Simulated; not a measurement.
CH2BBrO: several calculations on one system

Part 1: Relaxation

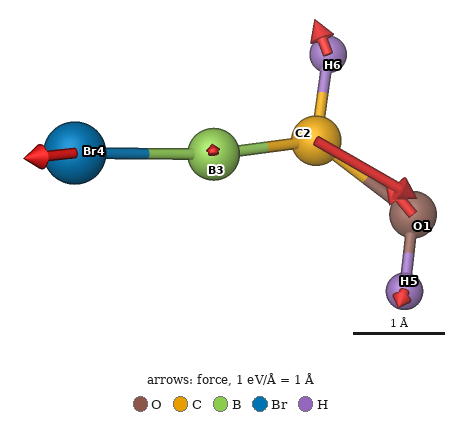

Starting geometry of CH$_{2}$BBrO with the computed forces as red arrows. A ball-and-stick model, seen at a tilt.

The run was meant to prepare an end point of a later path (torsion) calculation, from a guessed geometry; whether the relaxed structure still is that end point isn't judged here.

The calculation used RKS B3LYP/def2-SVP.

Input
```yaml
crystal:
  periodic: [false, false, false]
  atoms:
    - { symbol: O, position_ang: [-0.48584, 1.30863, -0.72464] }
    - { symbol: C, position_ang: [0.26911, 0.42978, 0.04457] }
    - { symbol: B, position_ang: [0.15058, -0.91269, 0.38468] }
    - { symbol: Br, position_ang: [0.18622, -2.64565, 0.94209] }
    - { symbol: H, position_ang: [-1.24912, 0.85354, -1.09023] }
    - { symbol: H, position_ang: [1.12905, 0.9664, 0.44353] }
basis:
  gaussian: { orbitals: def2-SVP }
hamiltonian:
  xc: b3lyp
relax:
  f_tol: 0.015
  max_steps: 40
output:
  orbitals: {}
```

Run as
```bash
dft run input.yaml --threads 1 --pin off --max-ram 2048MiB --backend cpu --events-out ev --progress --plain --runs-dir out
```

> What follows when this structure is relaxed?

It isn't relaxed: the largest force vector, on C2, is 1.37 eV/Å. The final displacements follow the starting forces only in part (cosine between the two patterns 0.56). After 4 accepted moves (5 points after the start) the energy has fallen by 0.69 kcal/mol. The largest force component goes from 1 to 0.0091 eV/Å. The line search rejected the trial step at point 3 of the run, counted from 0. The largest move after the best rigid fit is that of Br4, 0.034 Å. By element the largest moves are Br 0.034 Å, C 0.029 Å, B 0.028 Å, H 0.027 Å, O 0.010 Å. Some distances before and after: B3–Br4 1.821 → 1.849 Å, O1–C2 1.391 → 1.374 Å, C2–B3 1.390 → 1.404 Å, C2–H6 1.089 → 1.101 Å. Among the angles between lasting bonds that change: C2–B3–Br4 173.0° → 175.9°, B3–C2–H6 117.0° → 114.3°, O1–C2–H6 108.7° → 111.3°.

Part 2: Relaxation

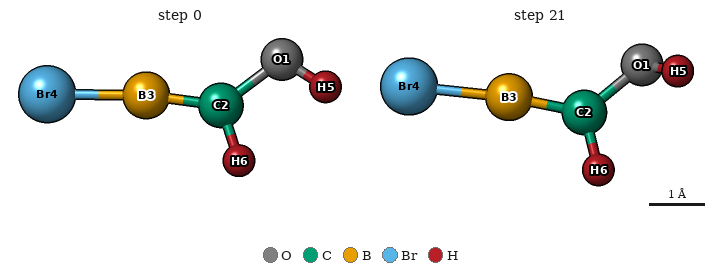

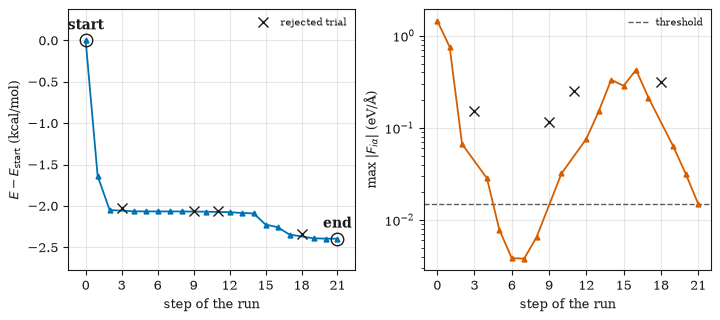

First and last geometry of a relaxation of CH$_{2}$BBrO, with the history of the run. Style: ball-and-stick. Shown at a tilt.

The run was meant to prepare an end point of a later path (torsion) calculation, from a guessed geometry; whether the relaxed structure still is that end point isn't judged here.

All numbers below come from RKS B3LYP/def2-SVP.

Input
```yaml
crystal:
  periodic: [false, false, false]
  atoms:
    - { symbol: O, position_ang: [-0.48584, 1.30863, -0.72464] }
    - { symbol: C, position_ang: [0.26911, 0.42978, 0.04457] }
    - { symbol: B, position_ang: [1.44313, 0.54354, 0.77989] }
    - { symbol: Br, position_ang: [2.95227, 0.4782, 1.79643] }
    - { symbol: H, position_ang: [-1.24912, 0.85354, -1.09023] }
    - { symbol: H, position_ang: [-0.21259, -0.54716, 0.031] }
basis:
  gaussian: { orbitals: def2-SVP }
hamiltonian:
  xc: b3lyp
relax:
  f_tol: 0.015
  max_steps: 40
```

Run as
```bash
dft run input.yaml --threads 1 --pin off --max-ram 2048MiB --backend cpu --events-out ev --progress --plain --runs-dir out
```

What do the curves and the structures tell?

Answer. It converged. The atom that moves furthest after the best rigid fit is H5 (0.40 Å). By element the largest moves are H 0.40 Å, O 0.26 Å, Br 0.15 Å, C 0.15 Å, B 0.08 Å. Among the contacts that change: B3–Br4 1.821 → 1.847 Å, C2–H6 1.089 → 1.105 Å, C2–B3 1.390 → 1.405 Å, O1–C2 1.391 → 1.381 Å. Among the angles between lasting bonds that change: O1–C2–H6 108.7° → 117.1°, O1–C2–B3 134.4° → 127.1°. Among other motions, groups turn about O1–C2 by about 45°. Over 17 accepted moves (21 points after the start) the energy falls by 2.40 kcal/mol. Largest force component: 1.5 eV/Å at the start, 0.015 eV/Å at the end. The line search rejected the trial steps at points 3, 9, 11, 18 of the run, counted from 0. The forces were under the threshold at step 5 (counted from 0), but the run went on from there.

Part 3: Path

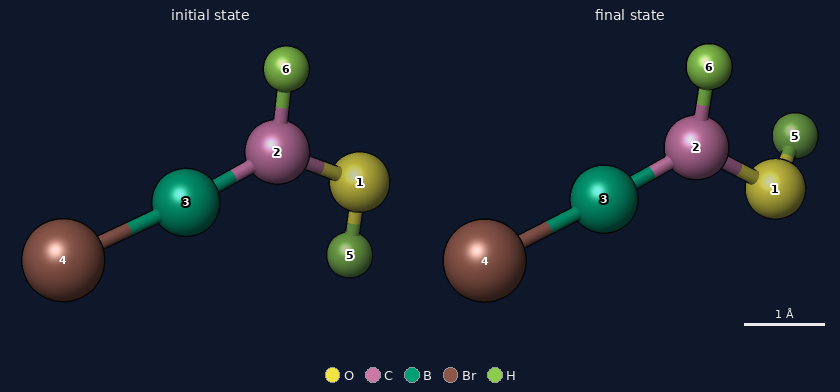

The two relaxed end points of a path for CH$_{2}$BBrO. Style: ball-and-stick. Shown at a tilt.

The calculation used RKS B3LYP/def2-SVP.

Input file:
```yaml
crystal:
  periodic: [false, false, false]
  atoms:
    - { symbol: O, position_ang: [-0.493568, 1.305649, -0.730305] }
    - { symbol: C, position_ang: [0.26822, 0.456782, 0.035343] }
    - { symbol: B, position_ang: [0.172903, -0.897945, 0.393161] }
    - { symbol: Br, position_ang: [0.160822, -2.66634, 0.932441] }
    - { symbol: H, position_ang: [-1.253899, 0.82757, -1.083827] }
    - { symbol: H, position_ang: [1.145522, 0.974294, 0.453187] }
basis:
  gaussian: { orbitals: def2-SVP }
hamiltonian:
  xc: b3lyp
neb:
  order_check: false
  images: 5
  f_tol: 0.03
  max_iterations: 60
  initial_path: idpp
  final_atoms:
    - { symbol: O, position_ang: [-0.59773714, 0.80611805, -1.08516968] }
    - { symbol: C, position_ang: [0.14877413, 0.30413106, -0.03778838] }
    - { symbol: B, position_ang: [0.17161746, -1.02101295, 0.42796507] }
    - { symbol: Br, position_ang: [0.38908317, -2.74232617, 1.06013549] }
    - { symbol: H, position_ang: [-0.96907961, 1.65706996, -0.81654266] }
    - { symbol: H, position_ang: [0.85734199, 0.99603005, 0.45140016] }
```

Launched with:
```bash
dft run input.yaml --threads 1 --pin off --max-ram 2048MiB --backend cpu --events-out ev --progress --plain --runs-dir out
```

Predict the minimum-energy path and its barrier.

Answer. Forward barrier 0.066 eV, backward barrier 0.036 eV, with image 3 at the top; the reaction energy is +0.030 eV. The motion is a rotation about the O1–C2 bond by about 135°, with a turn of about 40° about C2–B3. No bond forms or breaks between the ends. Among the angles between lasting bonds that change up to the highest image: O1–C2–B3 134.5° → 128.3°, O1–C2–H6 111.3° → 115.1°. The band converged in 8 iterations, with a climbing image at the top. At the top, the vibrational analysis gives one imaginary mode (248i cm⁻¹), as a transition state must have.

Energies of the converged images:

```tsv
image	path (Å)	E (eV)
0	0.00	0.000
1	0.22	0.017
2	0.45	0.051
3	0.67	0.066
4	0.94	0.053
5	1.21	0.036
6	1.48	0.030
```

The geometry at the top of the path:

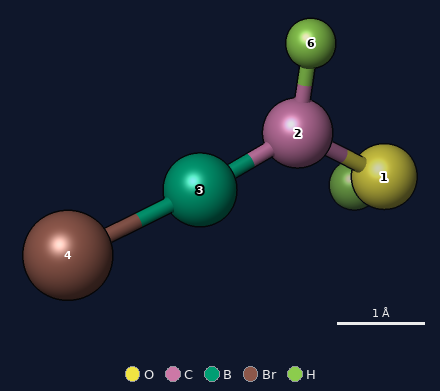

The run took 3.9 min on 1 thread of Arm Neoverse N1, with other jobs on the host, peak memory 0.26 GiB.
